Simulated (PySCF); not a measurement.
Molecule: SiNH₅S, SMILES N[SiH2]S.

```xyz
8

N     -0.8967    -0.7313     0.3345
Si     0.1179     0.6509     0.2351
S      1.3930     0.3021    -1.4617
H     -1.5625    -0.7993     1.0863
H     -1.2815    -1.1271    -0.5094
H     -0.4821     1.9427    -0.0762
H      0.9144     0.6685     1.4532
H      1.8067    -0.8973    -1.0864
```

Vertical TDDFT excitations, PBE0/def2-SVPD with PySCF, at a GFN2-xTB geometry (no frequency check), gas phase.

**Where does it absorb, and how strongly?**

The lowest singlet lies at 6.25 eV (198 nm, f = 0.028); the brightest of the first 6 is S4 at 6.80 eV (182 nm), f = 0.041, mixed, the largest part being HOMO → LUMO+2 (47 %). No singlet lies below 3.1 eV (beyond 400 nm), so at this level no vertical transition falls in the visible.


```tsv
state	E (eV)	λ (nm)	f	main character
S1	6.25	198	0.028	HOMO → LUMO+1 (52 %)
S2	6.37	195	0.015	HOMO → LUMO (38 %)
S3	6.55	189	0.020	HOMO−1 → LUMO (64 %)
S4	6.80	182	0.041	HOMO → LUMO+2 (47 %)
S5	6.87	180	0.011	HOMO−1 → LUMO+1 (85 %)
S6	7.37	168	0.009	HOMO−1 → LUMO+2 (85 %)
```

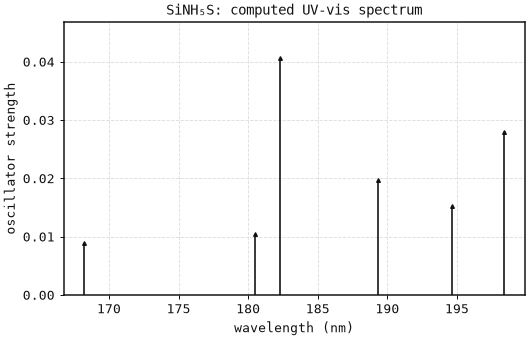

Only the first 6 singlet excitations are included.

Known limits of this run: states above the negative HOMO energy depend on the basis; the tight-binding geometry is rougher than a DFT one and adds to the error; core orbitals are frozen in the response.

Cost: the TDDFT PBE0/def2-SVPD run behind this (8 atoms in its input) took 5.3 s of wall time on one thread of Arm Neoverse V1, with a peak memory of 0.48 GiB. The host was shared with other jobs, which can slow a run.
